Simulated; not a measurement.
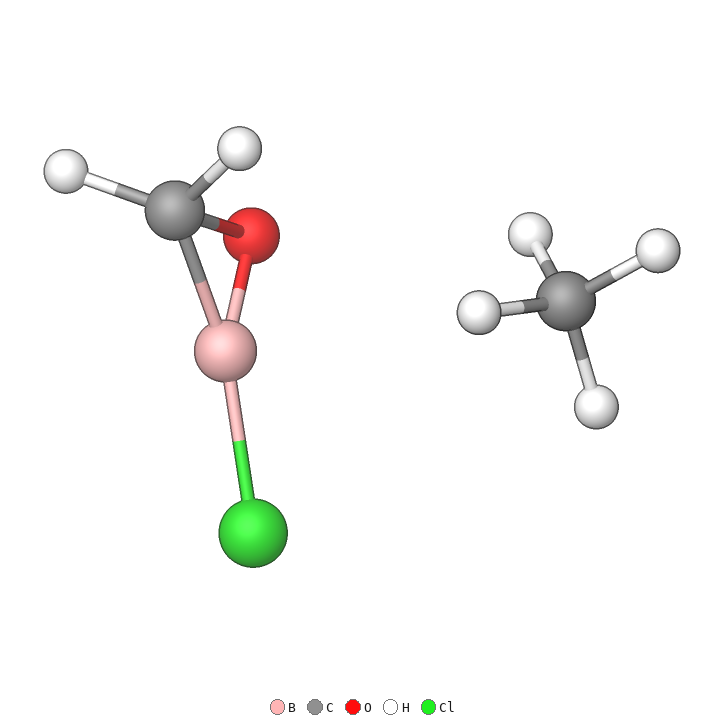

The geometry was computed by an optimisation with PBE0-D4/def2-TZVP. No frequency run is at hand to confirm it as a minimum. Level of theory: RKS PBE0-D4/def2-TZVPP.

**Give the HOMO–LUMO gap at this level.**

8.18 eV.

**Give the dispersion correction at this level.**

−14.8 kJ/mol.

**Estimate the HOMO energy (Kohn–Sham orbital).**

−8.38 eV.

Cost: a run of the PBE0-D4/def2-TZVPP calculation behind this (11 atoms in its input) took 2.8 s on 4 threads of Arm Neoverse V1. The host was shared, so the time is rough. The program was a development build.
